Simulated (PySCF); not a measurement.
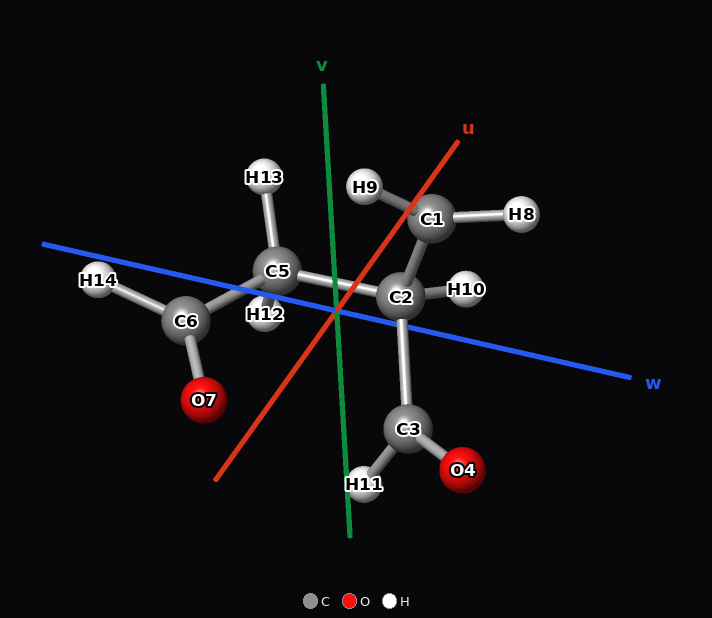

The lines u, v and w are the principal axes of the g tensor. The species is neutral and a spin doublet. Computed geometry: GFN2-xTB optimisation. No frequency run is at hand to confirm it as a minimum. Properties computed with UKS B3LYP, pcH-1 on C H O, non-relativistic, mean-field spin-orbit, GIAO (PySCF 2.14.0).

Question. Along which axis does g lie farthest from the free-electron value?

Answer. Along w: the shift is 769 ppm.

Give the principal values and shifts.

```tsv
axis	g	shift (ppm)
u	2.00260	280
v	2.00220	−114
w	2.00309	769
```

The PySCF run behind this (14 atoms in its input) took 57 s of wall time on one thread of Arm Neoverse V1, with a peak memory of 0.94 GiB. The host was shared with other jobs.
